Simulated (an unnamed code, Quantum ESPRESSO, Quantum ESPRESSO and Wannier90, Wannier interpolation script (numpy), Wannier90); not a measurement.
# Berry curvature and Hall response of free-standing triangular Cr monolayer, spacing 2.867 A

How large a transverse current does the Berry curvature of free-standing triangular Cr monolayer, spacing 2.867 A drive, and how does it follow the filling?

Main program and level: Quantum ESPRESSO and Wannier90; PBEsol, plane waves, spinors with spin–orbit coupling; Wannier interpolation.

## (1) The starting structure

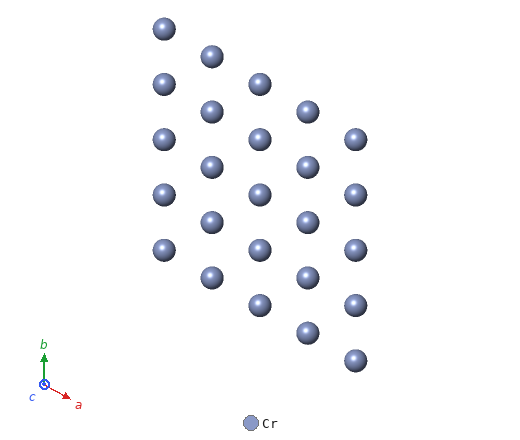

The cell as given, from above (chromium light blue). 4×4×1 cells are drawn. Some periodic images of atoms are drawn too.

The cell holds 1 atom: 1 Cr. Cell: a = 2.867 Å, b = 2.867 Å, c = 14.000 Å, α = 90.0°, β = 90.0°, γ = 120.0°. model lattice. Vacuum lies along c.

Coordinates:

```cif
data_structure
_symmetry_space_group_name_H-M 'P 1'
_symmetry_Int_Tables_number 1
_cell_length_a 2.8670
_cell_length_b 2.8670
_cell_length_c 14.0000
_cell_angle_alpha 90.000
_cell_angle_beta 90.000
_cell_angle_gamma 120.000
_cell_volume 99.66
loop_
_atom_site_label
_atom_site_type_symbol
_atom_site_fract_x
_atom_site_fract_y
_atom_site_fract_z
_atom_site_occupancy
Cr1 Cr 0.00000 0.00000 0.50000 1
```

 

## (2) SCF on spinors

Without spin–orbit coupling the anomalous Hall conductivity of a collinear magnet vanishes, so the run uses two-component states. It also sets the energy scale for the windows of the Wannier step. With the coupling on, the direction of the moments lowers the symmetry and decides which components may be finite.

Starting order: parallel moments, majority spin along (0.00, 0.00, 1.00).

Input file scf.in:

```
&control
  calculation = 'scf', prefix = 'w', outdir = './tmp', pseudo_dir = './pseudo'
/
&system
  ibrav = 0, nat = 1, ntyp = 1
  ecutwfc = 80
  occupations = 'smearing', smearing = 'fd', degauss = 0.003675
  nbnd = 29
  noncolin = .true., lspinorb = .true.
  starting_magnetization(1) = 0.268, angle1(1) = 0.0000, angle2(1) = 0.0000
/
&electrons
  conv_thr = 1e-09, mixing_beta = 0.4, mixing_mode = 'plain', electron_maxstep = 100
/
CELL_PARAMETERS angstrom
 2.86700000 0.00000000 0.00000000
 -1.43350000 2.48289500 0.00000000
 0.00000000 0.00000000 14.00000000
ATOMIC_SPECIES
 Cr 1.0 Cr.upf
ATOMIC_POSITIONS crystal
 Cr 0.00000000 0.00000000 0.50000000
K_POINTS automatic
 8 8 1 0 0 0
```

Command:

```bash
> OMP_NUM_THREADS=1 mpirun -n 2 pw.x -nk 2 -in scf.in > scf.out
```

The program printed:

```text
[excerpt: banner, timings and solver notes left out]
Program PWSCF v.7.5 starts
     bravais-lattice index     =            0
     lattice parameter (alat)  =       5.4178  a.u.
     unit-cell volume          =     672.5285 (a.u.)^3
     number of atoms/cell      =            1
     number of atomic types    =            1
     number of electrons       =        14.00
     number of Kohn-Sham states=           29
     kinetic-energy cutoff     =      80.0000  Ry
     charge density cutoff     =     320.0000  Ry
     scf convergence threshold =      1.0E-09
     mixing beta               =       0.4000
     number of iterations used =            8  plain     mixing
     Exchange-correlation= PBESOL
                           (   1   4  10   8   0   0   0)
     Noncollinear calculation with spin-orbit
     celldm(1)=   5.417845  celldm(2)=   0.000000  celldm(3)=   0.000000
     celldm(4)=   0.000000  celldm(5)=   0.000000  celldm(6)=   0.000000
     crystal axes: (cart. coord. in units of alat)
               a(1) = (   1.000000   0.000000   0.000000 )
               a(2) = (  -0.500000   0.866025   0.000000 )
               a(3) = (   0.000000   0.000000   4.883153 )
     reciprocal axes: (cart. coord. in units 2 pi/alat)
               b(1) = (  1.000000  0.577350 -0.000000 )
               b(2) = (  0.000000  1.154700  0.000000 )
               b(3) = (  0.000000 -0.000000  0.204786 )
     PseudoPot. # 1 for Cr read from file:
     ./pseudo/Cr.upf
     Pseudo is Norm-conserving + core correction, Zval = 14.0
     Generated using ONCVPSP code by D. R. Hamann
     atomic species   valence    mass     pseudopotential
     Cr               14.00     1.00000     Cr( 1.00)
     24 Sym. Ops., with inversion, found
   Cartesian axes
     site n.     atom                  positions (alat units)
         1        Cr     tau(   1) = (   0.0000000   0.0000000   2.4415766  )
     number of k points=    10  Fermi-Dirac smearing, width (Ry)=  0.0037
                       cart. coord. in units 2pi/alat
        k(    1) = (   0.0000000   0.0000000   0.0000000), wk =   0.0156250
        k(    2) = (   0.0000000   0.1443376   0.0000000), wk =   0.0937500
        k(    3) = (   0.0000000   0.2886751   0.0000000), wk =   0.0937500
        k(    4) = (   0.0000000   0.4330127   0.0000000), wk =   0.0937500
        k(    5) = (   0.0000000  -0.5773502   0.0000000), wk =   0.0468750
        k(    6) = (   0.1250000   0.2165063   0.0000000), wk =   0.0937500
        k(    7) = (   0.1250000   0.3608439   0.0000000), wk =   0.1875000
        k(    8) = (   0.1250000   0.5051815   0.0000000), wk =   0.1875000
[... cut ...]
          k = 0.1250 0.3608 0.0000 (  8119 PWs)   bands (ev):
   -73.4110 -69.5682 -45.3996 -44.9532 -44.6627 -41.5499 -40.9272 -40.6009
    -4.1250  -3.0013  -2.9922  -2.1174  -2.0457  -1.7523  -0.9791  -0.1308
     0.2196   1.4765   2.1860   2.2402   2.4523   4.1620   4.9474   5.3858
     6.2125   6.4556   6.8019   6.9913   7.8716
          k = 0.1250 0.5052 0.0000 (  8137 PWs)   bands (ev):
   -73.4036 -69.5601 -45.4335 -44.9469 -44.6946 -41.5883 -40.9620 -40.5931
    -4.0172  -3.1743  -1.9914  -1.8973  -1.8531  -1.3017   0.2056   0.3156
     0.4391   1.9092   1.9844   3.3324   4.2280   4.2802   6.0002   6.6369
     7.2219   7.6800   7.6855   8.6911   8.7332
          k = 0.2500 0.4330 0.0000 (  8130 PWs)   bands (ev):
   -73.4036 -69.5601 -45.4304 -44.9468 -44.6980 -41.5836 -40.9671 -40.5932
    -3.3459  -3.0590  -3.0051  -2.1260  -1.8702  -0.7345  -0.4325   0.3885
     0.5602   1.6726   1.8769   3.6040   4.1049   5.8527   6.2724   6.5674
     7.0186   7.2136   8.1010   8.4154   8.4651
          k = 0.2500 0.5774 0.0000 (  8126 PWs)   bands (ev):
   -73.4005 -69.5567 -45.4424 -44.9442 -44.7132 -41.5965 -40.9846 -40.5900
    -3.4188  -2.9178  -2.6339  -2.3682  -1.7911  -0.6282   0.0364   0.5817
     1.3291   2.0623   2.4546   3.7669   4.9811   5.9498   6.0466   6.2413
     7.6225   7.7578   8.2361   8.9584   9.2986
     the Fermi energy is    -1.2779 ev
!    total energy              =    -177.58489310 Ry
     estimated scf accuracy    <          5.0E-10 Ry
     smearing contrib. (-TS)   =      -0.00062627 Ry
     internal energy E=F+TS    =    -177.58426683 Ry
     The total energy is F=E-TS. E is the sum of the following terms:
     one-electron contribution =    -421.31324194 Ry
     hartree contribution      =     208.72149564 Ry
     xc contribution           =     -26.17766622 Ry
     ewald contribution        =      61.18514570 Ry
     total magnetization       =    -0.00    -0.00     4.52 Bohr mag/cell
     absolute magnetization    =     4.52 Bohr mag/cell
     convergence has been achieved in  10 iterations
     XML data file, charge density, pseudopotentials, collected wavefunctions
     Called by init_run:
     Called by electrons:
     Called by c_bands:
     Called by *egterg:
     Called by h_psi:
                                        0.00s GPU  (     230 calls)
     General routines
     Parallel routines
=------------------------------------------------------------------------------=
   JOB DONE.
=------------------------------------------------------------------------------=
=------------------------------------------------------------------------------=
   JOB DONE.
=------------------------------------------------------------------------------=
```

The job ended after 31 s (2 MPI ranks of Arm Neoverse V2, shared host; 61 s of CPU time).

This step gave:

```yaml
fermi_energy: -1.278 eV
magnetization: 0, 0, 4.52 μB
absolute_magnetization: 4.52 μB
```

Spin moment in the sphere by atom:

| atom | x (μB) | y (μB) | z (μB) | size |
| --- | --- | --- | --- | --- |
| Cr1 | 0.00 | 0.00 | 3.85 | 3.85 |

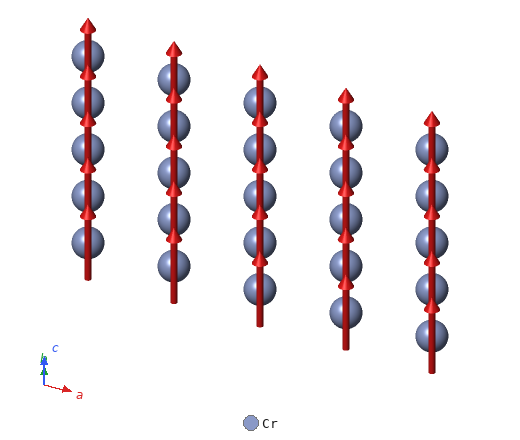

Spin moment in the sphere as arrows, the longest 3.85 μB. 4×4×1 cells are drawn. Some periodic images of atoms are drawn too.

The run ends ferromagnetic, in the typed pattern.

## (3) States along a path

A path that lies mostly off the mesh serves as the test of the interpolation.

Input file bands.in:

```
&control
  calculation = 'bands', prefix = 'w', outdir = './tmp', pseudo_dir = './pseudo', verbosity = 'low'
/
&system
  ibrav = 0, nat = 1, ntyp = 1
  ecutwfc = 80
  occupations = 'smearing', smearing = 'fd', degauss = 0.003675
  nbnd = 29
  noncolin = .true., lspinorb = .true.
  starting_magnetization(1) = 0.268, angle1(1) = 0.0000, angle2(1) = 0.0000
/
&electrons
  conv_thr = 1e-09, mixing_beta = 0.4, mixing_mode = 'plain', electron_maxstep = 100, diago_full_acc = .true.
/
CELL_PARAMETERS angstrom
 2.86700000 0.00000000 0.00000000
 -1.43350000 2.48289500 0.00000000
 0.00000000 0.00000000 14.00000000
ATOMIC_SPECIES
 Cr 1.0 Cr.upf
ATOMIC_POSITIONS crystal
 Cr 0.00000000 0.00000000 0.50000000
K_POINTS crystal_b
4
 0.00000000 0.00000000 0.00000000 10
 0.49999999 0.00000002 0.00000000 10
 0.33333332 0.33333336 0.00000000 10
 0.00000000 0.00000000 0.00000000 10
```

Command:

```bash
> OMP_NUM_THREADS=1 mpirun -n 2 pw.x -nk 2 -in bands.in > bands.out
```

The program printed:

```text
[excerpt: banner, timings and solver notes left out]
[banner, memory and clock lines left out]
     bravais-lattice index     =            0
     lattice parameter (alat)  =       5.4178  a.u.
     unit-cell volume          =     672.5285 (a.u.)^3
     number of atoms/cell      =            1
     number of atomic types    =            1
     number of electrons       =        14.00
     number of Kohn-Sham states=           29
     kinetic-energy cutoff     =      80.0000  Ry
     charge density cutoff     =     320.0000  Ry
     Exchange-correlation= PBESOL
[...]
0.0938   0.4040   0.7855   0.9111   2.5068   2.6289   2.6650   2.9472
     3.5151   3.9936   4.1103   4.7489   6.9851
          k = 0.0000 0.0000 0.0000 (  8157 PWs)   bands (ev):
   -73.4334 -69.5929 -45.3008 -44.9727 -44.5634 -41.4384 -40.8173 -40.6243
    -6.5196  -4.6975  -2.8299  -2.5295  -2.4606  -1.4167  -1.4000  -1.3778
     0.0741   0.3567   0.8166   0.8804   2.4305   2.6402   2.6775   2.8712
     3.4260   3.8791   4.0366   4.6805   6.8952
     XML data file, pseudopotentials, collected wavefunctions
                                        0.00s GPU  (     782 calls)
                                        0.00s GPU  (     782 calls)
```

Wall time 68 s (2 MPI ranks).

## (4) States on the Wannier mesh

This interface needs every point of a uniform mesh, without symmetry, and many empty states for the outer window.

Input file nscf.in:

```
&control
  calculation = 'nscf', prefix = 'w', outdir = './tmp', pseudo_dir = './pseudo', verbosity = 'low'
/
&system
  ibrav = 0, nat = 1, ntyp = 1
  ecutwfc = 80
  occupations = 'smearing', smearing = 'fd', degauss = 0.003675
  nbnd = 89
  noncolin = .true., lspinorb = .true.
  starting_magnetization(1) = 0.268, angle1(1) = 0.0000, angle2(1) = 0.0000
  nosym = .true., noinv = .true.
/
&electrons
  conv_thr = 1e-09, mixing_beta = 0.4, mixing_mode = 'plain', electron_maxstep = 100, diago_full_acc = .true.
/
CELL_PARAMETERS angstrom
 2.86700000 0.00000000 0.00000000
 -1.43350000 2.48289500 0.00000000
 0.00000000 0.00000000 14.00000000
ATOMIC_SPECIES
 Cr 1.0 Cr.upf
ATOMIC_POSITIONS crystal
 Cr 0.00000000 0.00000000 0.50000000
K_POINTS crystal
36
 0.0000000000 0.0000000000 0.0000000000 0.02777778
 0.0000000000 0.1666666667 0.0000000000 0.02777778
 0.0000000000 0.3333333333 0.0000000000 0.02777778
 ... (the rest of the uniform mesh)
```

Command:

```bash
> OMP_NUM_THREADS=1 mpirun -n 2 pw.x -nk 2 -in nscf.in > nscf.out
```

The program printed:

```text
[excerpt: banner, timings and solver notes left out]
[banner, memory and clock lines left out]
     bravais-lattice index     =            0
     lattice parameter (alat)  =       5.4178  a.u.
     unit-cell volume          =     672.5285 (a.u.)^3
     number of atoms/cell      =            1
     number of atomic types    =            1
     number of electrons       =        14.00
     number of Kohn-Sham states=           89
     kinetic-energy cutoff     =      80.0000  Ry
     charge density cutoff     =     320.0000  Ry
[...]
20.3461  20.7956  20.8233  21.0443  21.3684  21.3972  21.4559  21.4675
    21.4883  21.5214  21.5329  22.0993  22.4209  22.6717  23.8517  24.2197
    25.1029  25.2806  25.7824  26.2115  26.2439  26.4983  26.7127  26.7845
    26.7995  27.4631  27.4756  27.5913  28.2668  28.7150  28.9109  29.0855
    29.2237
     the Fermi energy is    -1.2403 ev
     (compare with:    -1.2779 eV, computed in scf)
     XML data file, pseudopotentials, collected wavefunctions
                                        0.00s GPU  (     832 calls)
                                        0.00s GPU  (     832 calls)
```

The job ended after 5.6 min (2 MPI ranks).

## (5) Overlaps, projections and spin matrices

Overlaps between neighbouring points give spreads and the position operator; the spin matrices serve the spin current.

Input file pw2wan.in:

```
&inputpp
  outdir = './tmp', prefix = 'w', seedname = 'w'
  write_mmn = .true., write_amn = .true., write_spn = .true., spn_formatted = .true.
/
```

Command:

```bash
> OMP_NUM_THREADS=1 mpirun -n 2 pw2wannier90.x -in pw2wan.in > pw2wannier90.out
```

The program printed:

```text
[excerpt: banner, timings and solver notes left out]
[banner, memory and clock lines left out]
     Reading nscf_save data
     ./tmp/w.save/
     IMPORTANT: XC functional enforced from input :
     Exchange-correlation= PBESOL
                           (   1   4  10   8   0   0   0)
     Any further DFT definition will be discarded
     Please, verify this is what you really want
     Reading collected, re-writing distributed wavefunctions
      Spin CASE ( non-collinear )
  Wannier mode is: standalone
  -----------------
  *** Reading nnkp
  -----------------
[...]
0.000000    0.000000    2.441577  1  1  1    1.000000
[... cut ...]
  *** Compute  A projections
  Number of local k points =       36
  AMN calculated
  ---------------
  *** Compute  M
  ---------------
  Number of local k points =       36
  MMN calculated
  ------------------
  *** Compute  Spin
  ------------------
  Number of local k points =       36
  SPIN calculated
  *** Orbital terms are not computed
  *** SHC terms are not computed
  ----------------
  *** Write bands
  ----------------
  *** Plot info is not printed
  *** Parity info is not printed
  ------------
  *** Stop pp
  ------------
     Internal routines:
     Internal routines:
```

Run time: 49 s. Hardware: 2 MPI ranks.

## (6) Wannier90

The subspace is chosen for smoothness across the zone with the frozen states kept; with no localisation steps the functions are the projections of the trial orbitals on that subspace.

Input file w.win:

```
num_wann = 18
num_bands = 81
exclude_bands = 1-8
dis_win_max = 26.54
dis_froz_max = 1.72
dis_num_iter = 40
dis_conv_tol = 1e-7
dis_mix_ratio = 0.8
num_iter = 0
conv_tol = 1e-6
conv_window = 4
num_print_cycles = 50
guiding_centres = true
spinors = true
spn_formatted = true
write_u_matrices = true
begin projections
f=0.000000,0.000000,0.500000:s;p;d
end projections
begin unit_cell_cart
ang
 2.86700000 0.00000000 0.00000000
 -1.43350000 2.48289500 0.00000000
 0.00000000 0.00000000 14.00000000
end unit_cell_cart
begin atoms_frac
Cr 0.00000000 0.00000000 0.50000000
end atoms_frac
mp_grid = 6 6 1
begin kpoints
 0.0000000000 0.0000000000 0.0000000000
 0.0000000000 0.1666666667 0.0000000000
 0.0000000000 0.3333333333 0.0000000000
 ... (the rest of the uniform mesh)
end kpoints
```

Command:

```bash
> OMP_NUM_THREADS=1 mpirun -n 2 wannier90.x w > wannier90.out
```

The program printed:

```text
[excerpt: banners, tables of k-points and intermediate centres left out]
                                    SYSTEM
                                    ------
                              Lattice Vectors (Ang)
                    a_1     2.867000   0.000000   0.000000
                    a_2    -1.433500   2.482895   0.000000
                    a_3     0.000000   0.000000  14.000000
                   Unit Cell Volume:      99.65844  (Ang^3)
                        Reciprocal-Space Vectors (Ang^-1)
                    b_1     2.191554   1.265294  -0.000000
                    b_2     0.000000   2.530588   0.000000
                    b_3     0.000000  -0.000000   0.448799
 *----------------------------------------------------------------------------*
 |   Site       Fractional Coordinate          Cartesian Coordinate (Ang)     |
 +----------------------------------------------------------------------------+
 | cr   1   0.00000   0.00000   0.50000   |    0.00000   0.00000   7.00000    |
 *----------------------------------------------------------------------------*
                                ------------
                                K-POINT GRID
                                ------------
[... cut ...]
 Final State
  WF centre and spread    1  (  0.000000, -0.000000,  7.000000 )     2.30688167
  WF centre and spread    2  (  0.000000,  0.000000,  7.000000 )     2.39360832
  WF centre and spread    3  ( -0.000000,  0.000000,  7.000000 )     3.27547562
  WF centre and spread    4  (  0.000000,  0.000000,  7.000000 )     2.71495508
  WF centre and spread    5  ( -0.000000,  0.000000,  7.000000 )     2.50296450
  WF centre and spread    6  ( -0.000000,  0.000000,  7.000000 )     2.63631219
  WF centre and spread    7  (  0.000000, -0.000000,  7.000000 )     2.50296446
  WF centre and spread    8  (  0.000000, -0.000000,  7.000000 )     2.63631319
  WF centre and spread    9  ( -0.000000,  0.000000,  7.000000 )     0.73963424
  WF centre and spread   10  (  0.000000,  0.000000,  7.000000 )     1.10826481
  WF centre and spread   11  ( -0.000000,  0.000000,  7.000000 )     0.72472882
  WF centre and spread   12  (  0.000000,  0.000000,  7.000000 )     0.99153327
  WF centre and spread   13  ( -0.000000, -0.000000,  7.000000 )     0.72472885
  WF centre and spread   14  ( -0.000000,  0.000000,  7.000000 )     0.99153328
  WF centre and spread   15  ( -0.000000, -0.000000,  7.000000 )     0.64743360
  WF centre and spread   16  ( -0.000000, -0.000000,  7.000000 )     0.68408939
  WF centre and spread   17  ( -0.000000, -0.000000,  7.000000 )     0.64743361
  WF centre and spread   18  ( -0.000000,  0.000000,  7.000000 )     0.68408942
  Sum of centres and spreads (  0.000000,  0.000000,126.000000 )    28.91294435
         Spreads (Ang^2)       Omega I      =    16.961160846
        ================       Omega D      =     0.000467833
                               Omega OD     =    11.951315668
    Final Spread (Ang^2)       Omega Total  =    28.912944347
 Writing checkpoint file w.chk... done
 *---------------------------------------------------------------------------*
 |                               PLOTTING                                    |
 *---------------------------------------------------------------------------*
 *===========================================================================*
 *===========================================================================*
 All done: wannier90 exiting
```

Wannier90's subspace iteration was stopped at its cap, which is common practice; the check of the interpolation is the first test of the model.

Read from the output:

- gauge-invariant spread: 16.96 Å²
- diagonal spread: 4.68e-4 Å²
- off-diagonal spread: 11.95 Å²
- total spread: 28.91 Å²

(Part 1 of 3 ends here.)

[Logs and program files are shortened in this print: banners, set-up blocks, solver, clock and traceback lines can be left out without a mark of their own.]

[Logs are printed without paths, hosts, clocks, repeated set-up lines and the standing remarks that a program may print on its own settings, such as how far it seeks lower states.]

[Hosts, paths, dates, database ids (printed as entryN), source tags and the programs' standing remarks are cut or masked in the printed files.]

[Where a cell is said to come from a database of computed structures, the database is the Materials Project.]

[Lattice constants of own cells that a recipe calls measured were typed without a cited source.]
